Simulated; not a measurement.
# ClFGeH₂···H₂O: what the fields show

```xyz
8

Ge    0.3979   -0.2431   -0.4271
O    -0.5919   -0.2027    2.4515
H    -1.2713   -0.8581    2.2378
H     1.1444   -0.4104   -1.7584
H     0.1387    1.1844    0.0442
Cl   -1.4463   -1.3748   -0.5922
F     1.4045   -1.0809    0.7424
H     0.2274   -0.7207    2.4313
```

The calculation used an electronic-structure code, RKS B3LYP/def2-SVP.

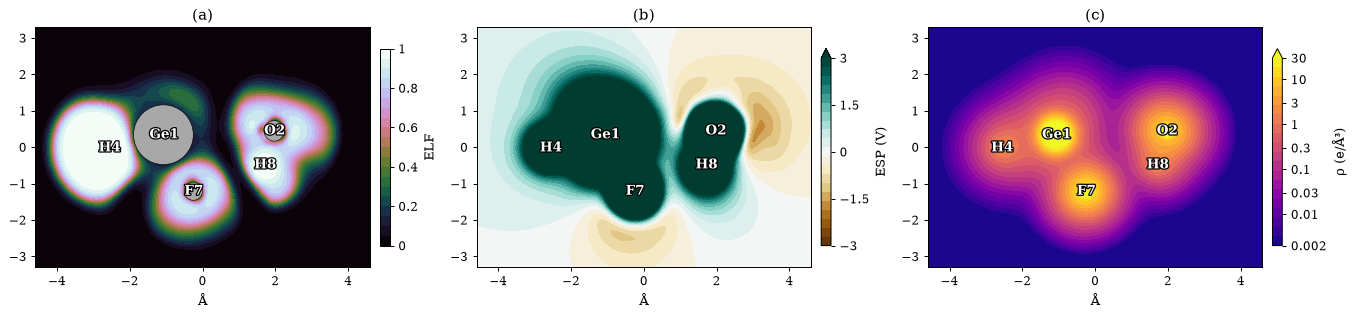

Figure 1. (a) electron localisation function; (b) molecular electrostatic potential; (c) total electron density on the plane of atoms H4, Ge1 and F7. Grey discs cover the atomic cores in the ELF map.

Question: What do the fields say about this system?

Answer:
- Atoms in the plane: Ge, O, H and F.
- F7···H8 (2.09 Å): the density falls to about 0.13 e/Å³ on the way; the ELF dips to about 0.05 between them (a closed-shell contact with the geometry of a hydrogen bond).
- Ge–F (1.76 Å): ρ is about 0.88 e/Å³ halfway; the ELF peaks at about 0.80 in the valence shell of F, 0.5 Å from its nucleus, and is about 0.25 at the midpoint.
- O–H (0.97 Å): the density is about 3.7 e/Å³ at the midpoint; the ELF climbs to about 1 towards the hydrogen, as it does in any bond to H: a covalent bond by its length.
- Ge–H (1.54 Å): ρ at the midpoint is about 1.1 e/Å³; the ELF climbs to about 1 towards the hydrogen.
- The ELF also peaks beside F7 and O2, away from the bonds: lone-pair regions.
- Outside the dense part of the complex the potential is most negative (−1.7 V) near O2.

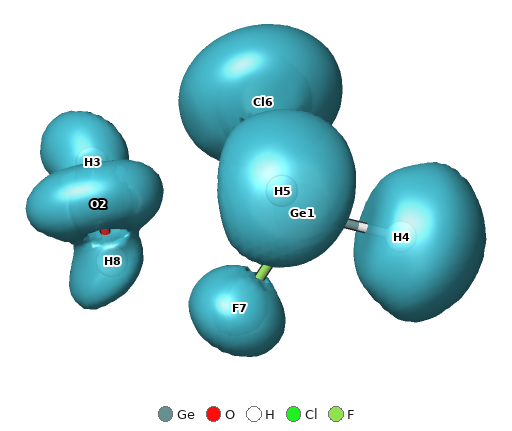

Figure 2. Isosurface of the electron localisation function at 0.8 (cyan), seen at a tilt. Only the valence region is drawn (cores and ρ < 0.01 e/Å³ removed).

Question: Where are the electrons localised?

Answer: The ELF exceeds this value in two regions around hydrogen nuclei, one region wrapped around Cl (its valence shell), one region wrapped around F (its valence shell) and one joined region spread over several atoms (H, O), in which their bonds and any lone pairs are merged.

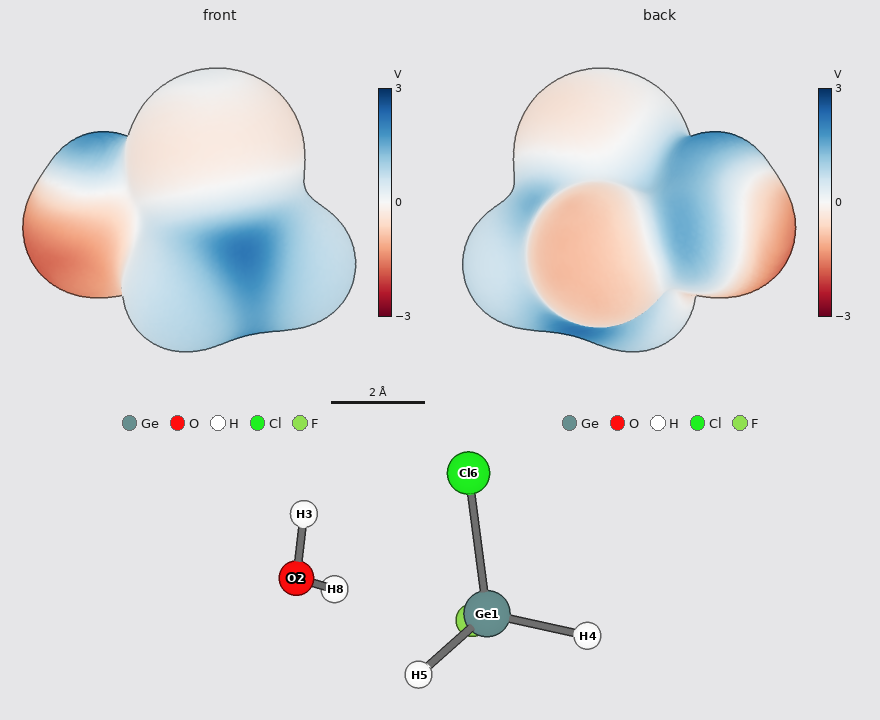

Figure 3. The molecular electrostatic potential painted on the density surface at 0.002 e/bohr³, seen from the front and from behind; the colour scale runs from red (negative) to blue (positive). The bare structure is drawn below in the same view.

Question: Where is the surface potential most negative and most positive?

Answer: The most negative region (about −1.7 V, or −39 kcal/mol for a unit charge) lies over O2, the most positive (about +2.1 V, or +48 kcal/mol for a unit charge) over Ge1. O2 is a likely acceptor of a hydrogen bond.

Run time: a run of the B3LYP/def2-SVP relaxation behind this (8 atoms in its input) took 24 s of wall time on 2 threads of Arm Neoverse V1, with a peak memory of 0.22 GiB. Launch command: `dft run input.yaml --threads 2 --pin off --max-ram 3072MiB --backend cpu --events-out ev --progress --plain --runs-dir out`. The host was shared, so the time is rough. The program was a development build.
